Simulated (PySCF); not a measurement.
## NMR shielding calculation of C$_{3}$H$_{2}$Cl$_{2}$O$_{2}$

C$_{3}$H$_{2}$Cl$_{2}$O$_{2}$ (3,3-dichloroacrylic acid), computed with GIAO PBE0/pcSseg-1 NMR shielding, non-relativistic, gas phase (PySCF 2.14.0).

The geometry comes from this level: GFN2-xTB, MD frame at 2100 fs, 500 K. Figures and captions count atoms from 1; the log counts them from 0 in places.

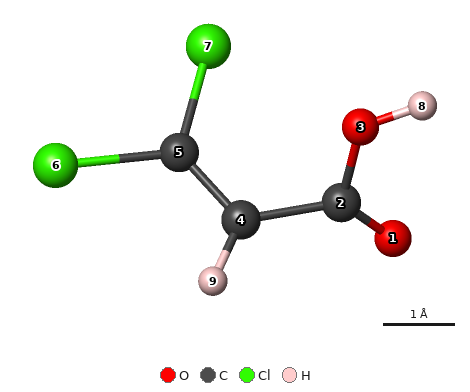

The structure as given in the input (ball-and-stick view, seen on its broad side; atoms are numbered from 1 in the order of the input).

**Results in brief**

- outcome: converged
- total energy: −1185.670204 hartree
- HOMO: −8.03 eV
- LUMO: −1.35 eV
- dipole moment: 1.69 D
- isotropic shielding, O: −69.6 to 138.3 ppm
- isotropic shielding, C: 19.2 to 58.7 ppm
- isotropic shielding, Cl: 523.1 to 536.7 ppm
- isotropic shielding, H: 25.0 to 27.0 ppm
- hardware: 1 CPU thread, shared host
- wall time: 12 s
- peak memory: 0.76 GiB

**Input**
```
{"job": {"kind": "nmr", "xc": "PBE0", "basis": "pcSseg-1", "pop": false}, "charge": 0, "multiplicity": 1}
O      0.139658    -3.241098     0.309051
C      0.384507    -2.857535     1.350427
O      1.354853    -3.339878     2.129241
C     -0.149700    -1.700027     2.076903
C      0.656128    -0.738203     2.490380
Cl     0.110405     0.690240     3.431687
Cl     2.335064    -0.609422     1.962277
H      1.798023    -4.122368     1.874656
H     -1.156309    -1.648947     2.484212
```

The first line tells a small driver script what to run in PySCF; the rest is the geometry in Å.

Launch command:
```bash
OMP_NUM_THREADS=1 python <driver script> task.json out
```

**Log**
```
coarse grid: 9920 points
cycle   1  E = -1185.4327371139  dE =  1.433e+00  |g| = 9.595e-01  |ddm| = 3.049e+00
cycle   2  E = -1185.0559987374  dE =  3.767e-01  |g| = 1.690e+00  |ddm| = 1.900e+00
cycle   3  E = -1185.5953544086  dE = -5.394e-01  |g| = 2.662e-01  |ddm| = 1.452e+00
cycle   4  E = -1185.6076109810  dE = -1.226e-02  |g| = 8.968e-02  |ddm| = 2.343e-01
cycle   5  E = -1185.6089202306  dE = -1.309e-03  |g| = 1.980e-02  |ddm| = 5.737e-02
cycle   6  E = -1185.6089980946  dE = -7.786e-05  |g| = 8.396e-03  |ddm| = 2.585e-02
cycle   7  E = -1185.6090128759  dE = -1.478e-05  |g| = 2.214e-03  |ddm| = 8.348e-03
cycle   8  E = -1185.6090137390  dE = -8.631e-07  |g| = 9.136e-04  |ddm| = 2.175e-03
final grid: 90280 points
cycle   9  E = -1185.6701811833  dE = -1.887e-05  |g| = 1.135e-02  |ddm| = 1.967e-02
cycle  10  E = -1185.6701402877  dE =  4.090e-05  |g| = 1.855e-02  |ddm| = 1.997e-02
cycle  11  E = -1185.6702030406  dE = -6.275e-05  |g| = 2.180e-03  |ddm| = 1.355e-02
cycle  12  E = -1185.6702037629  dE = -7.223e-07  |g| = 7.179e-04  |ddm| = 1.700e-03
cycle  13  E = -1185.6702038467  dE = -8.386e-08  |g| = 7.610e-05  |ddm| = 4.480e-04
cycle  14  E = -1185.6702038479  dE = -1.123e-09  |g| = 3.855e-05  |ddm| = 1.356e-04
cycle  15  E = -1185.6702038482  dE = -3.629e-10  |g| = 9.204e-06  |ddm| = 4.310e-05
```

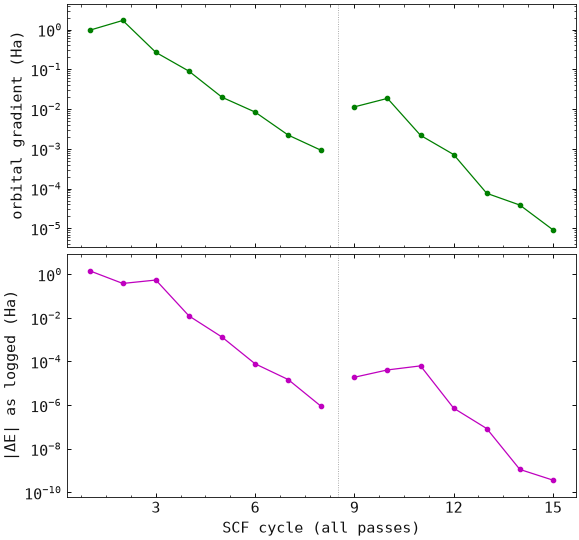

Convergence of the self-consistent field: orbital gradient and size of the energy change against the SCF cycle. The dotted line marks the change from a coarse to the final integration grid. The first 8 cycles use a coarse grid, the final grid takes over at cycle 9, and the field converges after 15 cycles in all.

```
converged SCF energy = -1185.6702038482

GIAO shielding tensors (ppm)
atom      isotropic    diamagn.    paramagn.     s11        s22        s33       span
  0 O      -69.560     402.594    -472.153   -296.944   -212.009    300.275    597.219
  1 C       36.442     248.285    -211.843    -68.685     80.238     97.772    166.457
  2 O      138.252     386.622    -248.369      7.043    157.743    249.971    242.929
  3 C       58.652     249.365    -190.713    -45.515     91.048    130.423    175.938
  4 C       19.181     254.772    -235.591    -65.880     57.464     65.958    131.838
  5 Cl     523.074    1145.583    -622.509    252.067    334.555    982.599    730.532
  6 Cl     536.675    1146.675    -610.001    318.355    376.217    915.451    597.096
  7 H       27.024      29.471      -2.447     20.600     23.538     36.934     16.334
  8 H       25.043      28.500      -3.457     22.598     23.210     29.322      6.724
```

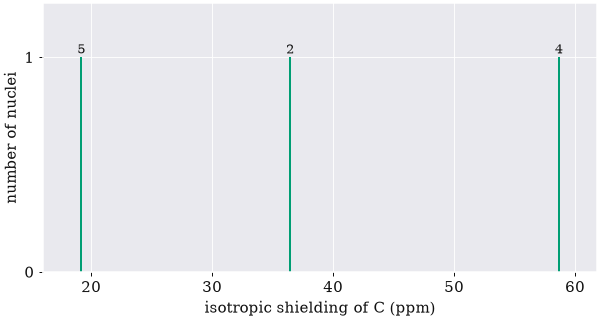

Isotropic shieldings of the carbon nuclei in this fixed geometry, labelled by atom number; shielding grows to the right, so chemical shift grows to the left. The least shielded is C5 (19.2 ppm), the most shielded C4 (58.7 ppm).

Hardware used: one thread of Arm Neoverse V1. The machine was shared with other jobs.
